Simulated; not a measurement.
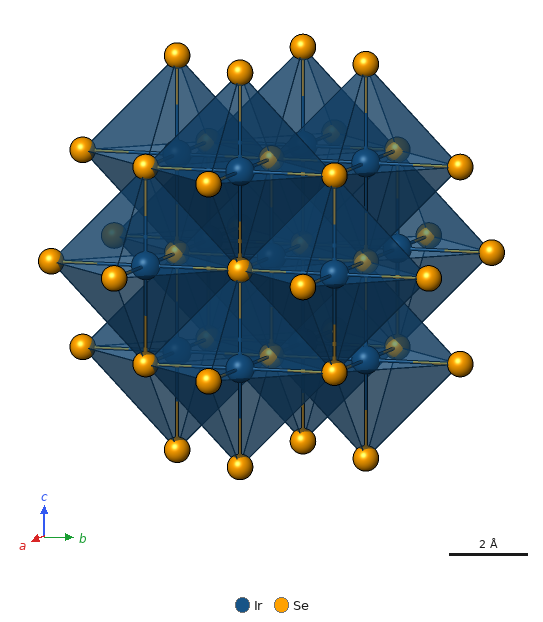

**Figure 1.** The structure (polyhedral view of the cell 4 times as large as that of the calculation, set on its symmetry axes, seen slightly off an axis; polyhedra are completed across the faces of the cell). An atom can appear more than once, as a periodic image.

## Single-point calculation of IrSe

IrSe (Fm-3m, 2 atoms in the cell), computed with DFT, r2SCAN, plane waves, PAW.

The structure was built on a prototype by a generator; it need not be a known phase. The run did not end well.

### Input file
```yaml
crystal:
  lattice:
    - [0.0, 2.5759288615, 2.5759288615]
    - [2.5759288615, 0.0, 2.5759288615]
    - [2.5759288615, 2.5759288615, 0.0]
  atoms:
    - { symbol: Ir, position: [0.5, 0.5, 0.5] }
    - { symbol: Se, position: [0.0, 0.0, 0.0] }
basis:
  ecutwfc: 500
  ecutrho_ratio: 4
kpoints:
  mp_grid: { grid: [12, 12, 12] }
hamiltonian:
  xc: r2scan
scf:
  occupations: { method: gaussian, width: 0.05 }
  mixing: { algorithm: msr1, beta: 0.2 }
  lower_state_search: full
output:
  forces: true
  stress: true
```

Run on 2 threads of Arm Neoverse V2, 24 GiB of memory available, shared host.

Launch command:
```bash
dft run input.yaml --threads 2 --pin off --max-ram 2662MiB --backend cpu --events-out ev --progress --plain --runs-dir out
```

### The program's output
```
the run goes by scf.lower_state_search full: where its kind and settings allow, a search for a lower-energy state can add stability tests and further SCF calculations, which can take many times as long as the SCF (see the manual's entry of the key); standard usually adds fewer, off none
Engine: dft, aarch64-unknown-linux-gnu
Pseudopotentials: kind: paw
Pseudopotential: Ir, paw, valence charge 17, recommended cutoff 500 eV (meta_gga), Ir.paw
Pseudopotential: Se, paw, valence charge 16, recommended cutoff 500 eV (meta_gga), Se.paw
Functional definition: r2SCAN
  parameter k0 = 0.174
  parameter k1 = 0.065
  parameter a1 = 4.9479
  exchange = r2scan_x(k0 = k0, k1 = k1, a1 = a1)
  correlation = r2scan_c
Crystal: 2 atoms, lattice volume = 34.185 Å³
Basis set: ecut = 500 eV, 893 PW (Γ), exchange–correlation on 108×108×108 points (64 copies of the dense FFT grid, shifted against one another)
Bands: 21, of which v1, the nominal top of the filled ones, is band 17 counted from 1 (16 counted from 0)
Symmetry: 48 space group operations
Space group: Fm-3m (ITA 225), of the structure as read, at distance tolerance 3.2e-5 Å
k-points: 72 of 1728
Non-local potential: Ir, projectors of the file, l = 0: 3, l = 1: 2, l = 2: 2, l = 3: 1
Non-local potential: Se, projectors of the file, l = 0: 2, l = 1: 2, l = 2: 3, l = 3: 1
PAW form: soft (Blöchl's): semilocal exchange-correlation on the pseudo side does not see the compensation charge
PAW frozen core: Ir, regenerated for the run's functional (the file was generated under x = pbe(κ = 0.804, μ = 0.2195149727645171), c = pbe(β = 0.06672455060314922))
PAW frozen core: Se, regenerated for the run's functional (the file was generated under x = pbe(κ = 0.804, μ = 0.2195149727645171), c = pbe(β = 0.06672455060314922))
PAW one-centre angular grid: Ir, 590 points (default); XC on 160 Gauss nodes
PAW one-centre angular grid: Se, 590 points (default); XC on 160 Gauss nodes
Initial density: superposition of atomic densities (neutral atoms: chi_scale 0, normalization atom), corrected by the library's trained network
Initial wavefunctions: pseudopotential atomic-orbital guess
Functional: x = r2scan, c = r2scan; τ floored in thin density (d = 2e-4 eV/Å³)
SCF iter   1: F=-17425.989749 eV  HF=-17425.923242 eV  |F-HF|=6.65e-2  |Δ(HF+E_count)|=         —  Δρ=8.60e-3  dr2=1.24e-2  dr2_τ=8.72e-2  ethr=1.77e-3  ⟨swp⟩=5.7  Hψ=6952  notcnv=0
preconditioner: auto → Kerker (q_TF=auto, 2.712 Å⁻¹)  [metal: Δε(μ)=0.100 eV  Ē_g=10.602 eV  σ=0.050 eV  W_gap=0.50  n_scr=14 (ndim 8)  ℏωp=24.6 eV  f_vac=0.000  D(μ)=2.16/eV (n_scr^D=14)]
SCF iter   2: F=-17425.995972 eV  HF=-17425.998079 eV  |F-HF|=2.11e-3  |Δ(HF+E_count)|=   7.48e-2  Δρ=8.57e-3  dr2=1.03e-2  dr2_τ=8.14e-4  ethr=3.76e-5  ⟨swp⟩=2.0  Hψ=3213  notcnv=0  defer=27
SCF iter   3: F=-17425.998891 eV  HF=-17425.998492 eV  |F-HF|=4.00e-4  |Δ(HF+E_count)|=   4.13e-4  Δρ=3.06e-3  dr2=1.19e-3  dr2_τ=2.55e-4  ethr=3.11e-5  ⟨swp⟩=2.9  Hψ=3148  notcnv=0  defer=27
SCF iter   4: F=-17425.998876 eV  HF=-17425.998970 eV  |F-HF|=9.34e-5  |Δ(HF+E_count)|=   4.78e-4  Δρ=1.59e-3  dr2=5.19e-4  dr2_τ=3.01e-5  ethr=3.60e-6  ⟨swp⟩=2.6  Hψ=2542  notcnv=0  defer=27
SCF iter   5: F=-17425.998964 eV  HF=-17425.998992 eV  |F-HF|=2.80e-5  |Δ(HF+E_count)|=   2.27e-5  Δρ=9.47e-4  dr2=2.13e-4  dr2_τ=1.88e-5  ethr=1.57e-6  ⟨swp⟩=2.0  Hψ=2767  notcnv=0  defer=27
SCF iter   6: F=-17425.998978 eV  HF=-17425.999004 eV  |F-HF|=2.58e-5  |Δ(HF+E_count)|=   1.15e-5  Δρ=6.10e-4  dr2=1.01e-4  dr2_τ=7.14e-6  ethr=6.46e-7  ⟨swp⟩=1.0  Hψ=1773  notcnv=0  defer=27
SCF iter   7: F=-17425.998994 eV  HF=-17425.998999 eV  |F-HF|=4.52e-6  |Δ(HF+E_count)|=   4.80e-6  Δρ=2.28e-4  dr2=1.35e-5  dr2_τ=9.03e-7  ethr=3.07e-7  ⟨swp⟩=2.2  Hψ=2050  notcnv=0  defer=27
SCF iter   8: F=-17425.998992 eV  HF=-17425.998992 eV  |F-HF|=3.93e-7  |Δ(HF+E_count)|=   6.76e-6  Δρ=6.97e-5  dr2=1.19e-6  dr2_τ=8.85e-8  ethr=4.09e-8  ⟨swp⟩=2.0  Hψ=1844  notcnv=0  defer=27
SCF iter   9: F=-17425.998992 eV  HF=-17425.998992 eV  |F-HF|=7.08e-9  |Δ(HF+E_count)|=   1.13e-7  Δρ=1.34e-5  dr2=3.55e-8  dr2_τ=3.74e-9  ethr=3.03e-10  ⟨swp⟩=4.8  Hψ=6506  notcnv=0
SCF 1 converged in 9 iterations: F = -17425.998992 eV  dr2 = 3.55e-8
  greatest PAW one-centre occupation: 1.003 electrons in one spin orbital (limit 2), on the Ir atom at site 0 (counted from 0), in its partial waves of l = 1
Symmetry: 1 space group operations
k-points: 868 of 1728 (time reversal used)
Initial density: read from a saved state, or passed on in memory by an earlier SCF of this step, an earlier step, the calling program or the single point that the run made first
iter 1 solved again at ethr=1.80e-8 eV; its pass at ethr=3.10e-3 eV (dr2=5.93e-6 eV) is discarded
SCF iter   1: F=-17425.998992 eV  HF=-17425.998992 eV  |F-HF|=6.06e-9  |Δ(HF+E_count)|=         —  Δρ=1.34e-5  dr2=3.42e-8  dr2_τ=3.75e-9  ethr=1.80e-8  ⟨swp⟩=3.7  Hψ=138675  notcnv=0
preconditioner: auto → Kerker (q_TF=auto, 2.712 Å⁻¹)  [metal: Δε(μ)=0.023 eV  Ē_g=10.595 eV  σ=0.050 eV  W_gap=0.26  n_scr=14 (ndim 8)  ℏωp=24.6 eV  f_vac=0.000  D(μ)=2.09/eV (n_scr^D=14)]
SCF iter   2: F=-17425.998992 eV  HF=-17425.998992 eV  |F-HF|=5.44e-9  |Δ(HF+E_count)|=   1.43e-9  Δρ=1.14e-5  dr2=2.64e-8  dr2_τ=1.17e-9  ethr=1.04e-10  ⟨swp⟩=2.6  Hψ=36933  notcnv=0
SCF 2 converged in 2 iterations: F = -17425.998992 eV  dr2 = 2.64e-8
```

### What the run reported

```json
{"quantity": "outcome", "value": "stopped at the time limit"}
{"quantity": "space group (tolerance 0.01 Å)", "value": "Fm-3m (225)"}
{"quantity": "wall time", "value": "70 s (CPU time 2.3 min)"}
{"quantity": "peak memory", "value": "1.3 GiB"}
```

### What went wrong

Settings chosen away from the usual ones: scf.mixing.algorithm = "msr1", scf.mixing.beta = 0.2, scf.lower_state_search = "full". The run was cut off by its time limit, so the output is incomplete.
